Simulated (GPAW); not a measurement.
# Monolayer SnS₂: density minus free atoms

Monolayer SnS₂, with a = 3.697 Å in the plane. The map shows the electron density less that of free, spherical, neutral atoms set at the same places, in a plane through a Sn atom and its nearest S neighbour. It comes from a PBE density from GPAW (a 600 eV cutoff and 8 × 8 × 1 k-points). The geometry is the one relaxed with PBE. Green marks more electrons than in the free atoms, pink fewer; grey discs hide the 0.65 Å about each nucleus in or near the plane.

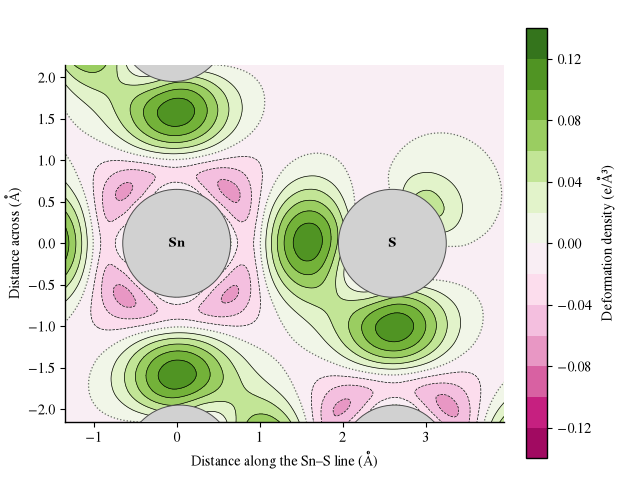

## Read from the plot

1. Does electron density gather or thin out halfway between Sn and S?
2. What would the map show for atoms that didn't interact?

## Answers

1. It gathers: the map stands at 0.087 e/Å³ there.
2. Zero everywhere, since the free atoms' density is taken off.

Such a ridge between two nuclei is what a covalent bond looks like: electrons are shared there. Summed over the region nearest to each atom, the charges are S −0.18 e and Sn +0.37 e (positive: electrons lost).

Unless a measurement is named, the values are calculated.

Run time: 13 s on 4 MPI ranks of Arm Neoverse N1, shared host (GPAW, SCF and density, PBE, SnS2, 3 atoms, k-mesh 8×8×1, cutoff 600 eV).
